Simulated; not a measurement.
# C3H3BrO: ladder of methods at one geometry in Python

How do the methods compare on C3H3BrO, in result and in cost? Wanted for C3H3BrO: a ladder of methods at one geometry. SMILES: C=C(Br)C=O.

All numbers are computed with the Python package of the program. The levels of theory stand in the script.

### 1 The structure

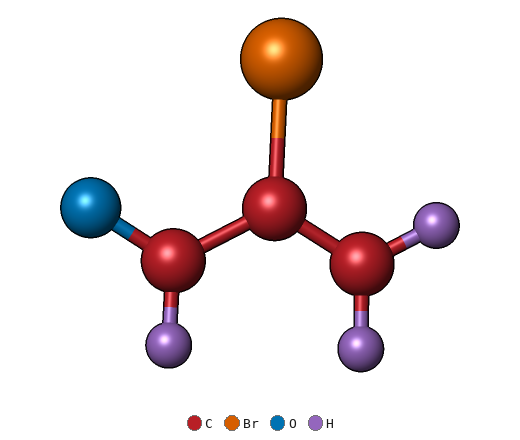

The structure that the script starts from, seen from a chosen angle (carbon red, bromine orange, oxygen blue, hydrogen purple).

No structure file is read: the coordinates are typed or built in the script.

### 2 The script

Contents of methods_c3h3bro.py:

```python
'''C3H3BrO at several levels of theory.'''

from pathlib import Path

import dft as az
import numpy as np

BASIS_SET = 'def2-SVP'

geometry_ang = [
    ('C', (-1.0174, -0.7105, 0.0855)),
    ('C', (-0.2052, 0.3438, 0.0865)),
    ('Br', (-0.923, 2.0781, 0.4645)),
    ('C', (1.228, 0.1867, -0.1985)),
    ('O', (1.992, 1.1873, -0.1964)),
    ('H', (-0.6437, -1.7053, -0.1244)),
    ('H', (-2.072, -0.589, 0.296)),
    ('H', (1.6412, -0.791, -0.4132)),
]
system = az.Crystal.molecule()
for symbol, xyz in geometry_ang:
    system = system.atom(symbol, xyz)

base = system.calculation().basis(gaussian=BASIS_SET)

print('functional    E (Ha)        dipole (D)   HOMO (eV)  LUMO (eV)')
for name in ['r2scan', 'hse06', 'r2scan0', 'revpbe', 'hf']:
    report = base.functional(name).forces().orbitals().run(threads=1, runs_dir='runs').report
    lines = Path(report['orbitals_path']).read_text().splitlines()
    field_of = lambda key: [line.split('=')[1].strip() for line in lines if line.startswith(key)]
    orbitals = [(27.211386 * float(e), s, float(n)) for e, s, n in zip(field_of('Ene='), field_of('Spin='), field_of('Occup='))]
    homo = max(e for e, _, n in orbitals if n > 0.5)
    lumo = min(e for e, _, n in orbitals if n < 0.5)
    dipole = 4.803205 * np.linalg.norm(report['charge_distribution']['dipole_moment_e_ang'])
    print(f'{name:10s} {report["free_energy_ev"] / 27.211386246:14.6f} {dipole:9.3f} {homo:11.3f} {lumo:10.3f}')
```

### 3 The input behind the calls

The engine receives this input (first run):

```yaml
crystal:
  periodic: [false, false, false]
  atoms:
    - { symbol: C, position_ang: [-1.0174, -0.7105, 0.0855] }
    - { symbol: C, position_ang: [-0.2052, 0.3438, 0.0865] }
    - { symbol: Br, position_ang: [-0.923, 2.0781, 0.4645] }
    - { symbol: C, position_ang: [1.228, 0.1867, -0.1985] }
    - { symbol: O, position_ang: [1.992, 1.1873, -0.1964] }
    - { symbol: H, position_ang: [-0.6437, -1.7053, -0.1244] }
    - { symbol: H, position_ang: [-2.072, -0.589, 0.296] }
    - { symbol: H, position_ang: [1.6412, -0.791, -0.4132] }
basis:
  gaussian:
    orbitals: def2-SVP
hamiltonian:
  xc: r2scan
output:
  orbitals: {}
  forces: true
```

### 4 Launch

Command:

```sh
$ python methods_c3h3bro.py
```

The program printed:

```text
functional    E (Ha)        dipole (D)   HOMO (eV)  LUMO (eV)
r2scan       -2764.886456     3.631      -6.459     -3.211
hse06        -2764.479836     3.659      -7.409     -2.693
r2scan0      -2764.852718     3.842      -8.007     -2.297
revpbe       -2764.735006     3.330      -5.952     -3.168
hf           -2762.117397     4.449     -10.330      1.664
```

It took 27 s on 1 thread of Arm Neoverse V2, shared host; peak memory 0.31 GiB.

### 5 Inputs of later runs

The engine's inputs for some of the other runs:

Run 3, against run 1:

```diff
@@ -16 +16 @@
-  xc: r2scan
+  xc: r2scan0
```

Run 4, against run 1:

```diff
@@ -16 +16 @@
-  xc: r2scan
+  xc: revpbe
```

Run 5, against run 1:

```diff
@@ -16 +16 @@
-  xc: r2scan
+  xc: hf
```

Lines on the test bed's own set-up are left out of the output.

### 6 Run by run

The 5 runs, in the order started:

| run | functional | energy (eV) | SCF cycles | CPU time (s) |
| --- | --- | --- | --- | --- |
| 1 | r2scan | -75236.3933 | 19 | 7 |
| 2 | hse06 | -75225.3286 | 18 | 5.1 |
| 3 | r2scan0 | -75235.4752 | 19 | 8.4 |
| 4 | revpbe | -75232.2721 | 19 | 3.3 |
| 5 | hf | -75161.0433 | 13 | 2.2 |

Totals hang on method, basis and potentials, so only like runs compare.

The fields below are those of run 1.

### 7 Orbitals and fields

The fields below are evaluated on a grid from the run's orbitals.

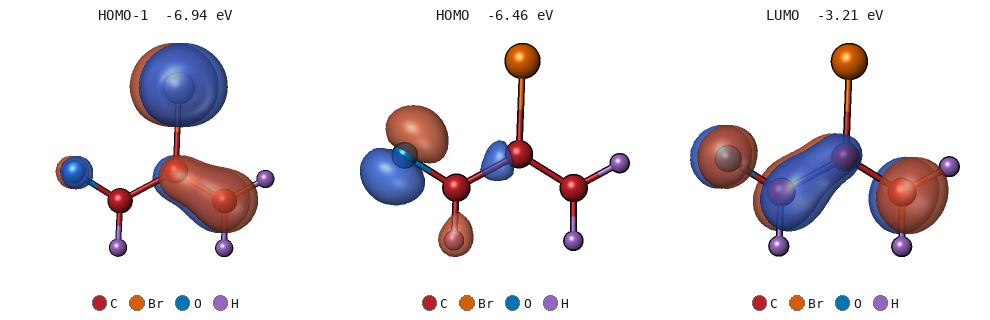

r2SCAN/def2-SVP orbitals near the gap, drawn at the value that encloses 70 % of each; the two colours are the two signs.

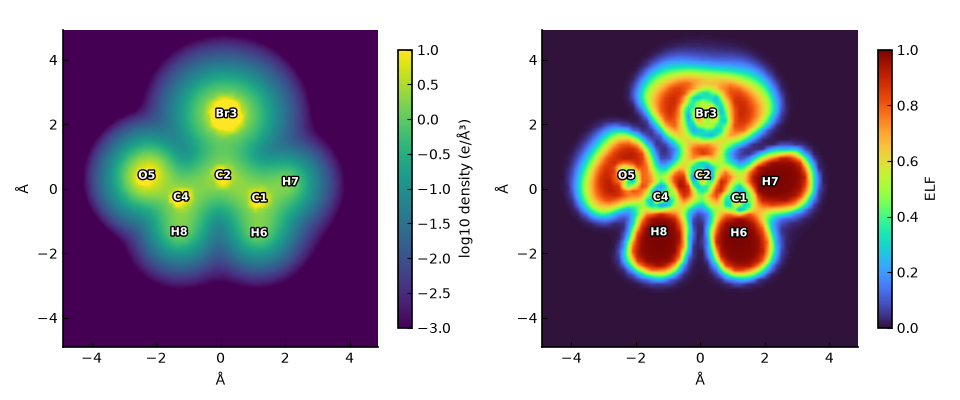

Density (left) and ELF (right) in a plane through or near 8 of the atoms.

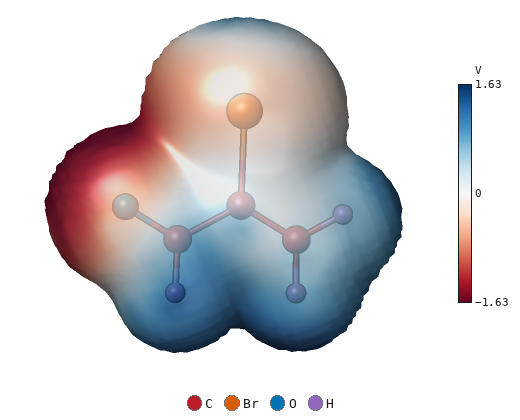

The potential that a unit positive charge feels on the 0.002 e/bohr³ surface, from -1.63 V near O5 to 1.57 V near H6.

### 8 Results

| quantity | value |
| --- | --- |
| runs compared | 5 |
| HOMO-LUMO gap of the mean field (r2SCAN/def2-SVP) | 3.25 eV |

In words: All 5 runs converged, in 13 to 19 cycles. Caveats:
- The geometry is a force-field or estimated start, not a minimum of this method, and the basis set is short of its limit. A lower total doesn't mark the better method: functionals have no common bound, and MP2 and coupled cluster aren't variational.
- Levels such as HOMO and LUMO are orbital energies: with these approximate functionals they aren't the ionisation energy and electron affinity, and their gap isn't the fundamental gap.
- hse06 follows the composition of plane-wave codes, whose totals differ by tens of mHa, up to about 0.1 Ha, from the form usual in Gaussian-basis programs (wpbeh).
